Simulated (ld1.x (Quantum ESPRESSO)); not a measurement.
Al: pseudopotential generation

- system: aluminium (Al, Z = 13), core [Ne], reference valence 3s2 3p0 (an ion of charge +1), valence charge 3.
- method: PAW potential, LDA (PZ), scalar-relativistic, made with ld1.x (Quantum ESPRESSO) 7.5

### The input
```
 &input
   title='Al', zed=13., rel=1, dft='PZ', iswitch=3,
   config='[Ne] 3s2 3p0 3d-2',
   nld=3, rlderiv=2.30, eminld=-3.0, emaxld=5.0, deld=0.02
 /
 &inputp
   pseudotype=3, lpaw=.true., tm=.true., lloc=-1, rcloc=1.55,
   nlcc=.true., new_core_ps=.true., rcore=1.85,
   which_augfun='BESSEL', rmatch_augfun=1.45,
   file_pseudopw='Al.UPF', file_wfcaegen='ae.wfc', file_wfcncgen='nc.wfc', file_beta='beta', file_chi='chi', file_wfcusgen='us.wfc'
 /
6
3S  1  0   2.00   0.00  1.75  1.95  0.0
3S  1  0   0.00   0.10  1.75  1.95  0.0
3P  2  1   0.00   0.00  1.75  2.10  0.0
3P  2  1   0.00   1.00  1.75  2.10  0.0
3D  3  2  -2.00   0.25  1.50  2.05  0.0
3D  3  2  -2.00   0.95  1.50  2.05  0.0
 &test
   configts(1)='3s2 3p0'
 /
```

Launched with:
```bash
ld1.x < Al.in > Al.out
```

### The program's output
```
     Program LD1 v.7.5
     --------------------------- All-electron run ----------------------------

     Al
     scalar relativistic calculation

     atomic number is 13.00
     dft =PZ   lsd =0 sic =0 latt =0  beta=0.20 tr2=1.0E-14
     Exchange-correlation= PZ
                           (   1   1   0   0   0   0   0)
     mesh =1135 r(mesh) = 100.48924 a.u. xmin = -7.00 dx = 0.01250
     1 Ry =  13.60569312 eV, c = 137.03599908

     n l     nl                  e(Ry)          e(Ha)          e(eV)
     1 0     1S 1( 2.00)      -111.1906       -55.5953     -1512.8250
     2 0     2S 1( 2.00)        -8.5158        -4.2579      -115.8628
     2 1     2P 1( 6.00)        -5.7395        -2.8698       -78.0899
     3 0     3S 1( 2.00)        -1.0969        -0.5484       -14.9235
     3 1     3P 1( 0.00)        -0.6730        -0.3365        -9.1570

     final scf error:  5.1E-15 reached in  15 iterations

     Etot =    -483.097743 Ry,    -241.548871 Ha,   -6572.879633 eV

     Ekin =     483.494400 Ry,     241.747200 Ha,    6578.276431 eV
     Encl =   -1150.181276 Ry,    -575.090638 Ha,  -15649.013474 eV
     Eh   =     218.159124 Ry,     109.079562 Ha,    2968.206091 eV
     Exc  =     -34.569990 Ry,     -17.284995 Ha,    -470.348681 eV

     normalization and overlap integrals

     s(1S/1S) =  1.000000  <r> =   0.1206  <r2> =    0.0196  r(max) =   0.0789
     s(2S/2S) =  1.000000  <r> =   0.6288  <r2> =    0.4745  r(max) =   0.4954
     s(2P/2P) =  1.000000  <r> =   0.6040  <r2> =    0.4644  r(max) =   0.4264
     s(3S/3S) =  1.000000  <r> =   2.3675  <r2> =    6.4711  r(max) =   2.0088
     s(3P/3P) =  1.000000  <r> =   2.8818  <r2> =    9.6954  r(max) =   2.3930

     ------------------------ End of All-electron run ------------------------

     --------------------- Generating PAW atomic setup --------------------

      Generating local potential from pseudized AE potential:
      Matching radius rcloc =   1.5500

      Local pseudo, rcloc= 1.545 Estimated cut-off energy=     9.71 Ry

      Computing core charge for nlcc:

       r > 1.86 : true rho core
      Core charge pseudized with two Bessel functions
      Integrated core pseudo-charge :   0.98
      Wfc-us  3S rcutus= 1.935  Estimated cut-off energy=    11.74 Ry
      Wfc-us  3S rcutus= 1.935  Estimated cut-off energy=    13.82 Ry
      Wfc-us  3P rcutus= 2.086  Estimated cut-off energy=    16.81 Ry
      Wfc-us  3P rcutus= 2.086  Estimated cut-off energy=    20.31 Ry
      Wfc-us  3D rcutus= 2.034  Estimated cut-off energy=    26.26 Ry
      Wfc-us  3D rcutus= 2.034  Estimated cut-off energy=    27.54 Ry

     Required augmentation: BESSEL   radius:    1.450000
     Suggested rho cutoff for augmentation:  47.13 Ry

 %%%%%%%%%%%%%%%%%%%%%%%%%%%%%%%%%%%%%%%%%%%%%%%%%%%%%%%%%%%%%%%%%%%%%%%%%%%%%%
     Error in routine new_paw_hamiltonian (1):
     negative rho
 %%%%%%%%%%%%%%%%%%%%%%%%%%%%%%%%%%%%%%%%%%%%%%%%%%%%%%%%%%%%%%%%%%%%%%%%%%%%%%

     stopping ...
```

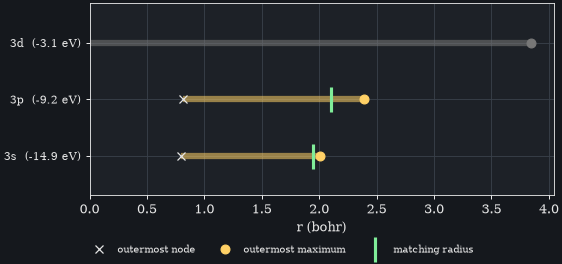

*Outer shells of the all-electron reference atom: each bar runs from the outermost node (or the nucleus) to the outermost maximum of u(r); the tick is the radius chosen for the pseudo-wave. Shells without a tick have no pseudo-wave of their own. Levels, nodes and maxima are from ld1.x, scalar-relativistic.*

- Radii against the shells: 3s: 1.95 bohr, between node and maximum; 3p: 2.10 bohr, between node and maximum.

### What the run reported

```tsv
quantity	value
outcome	ended with an error
hardware	1 CPU thread, shared host
wall time	0.71 s
```

### What went wrong

The generator stopped with the message “new_paw_hamiltonian: negative rho”. In words: the spherical valence density built from the smooth waves and the augmentation charge turned negative at some radius.
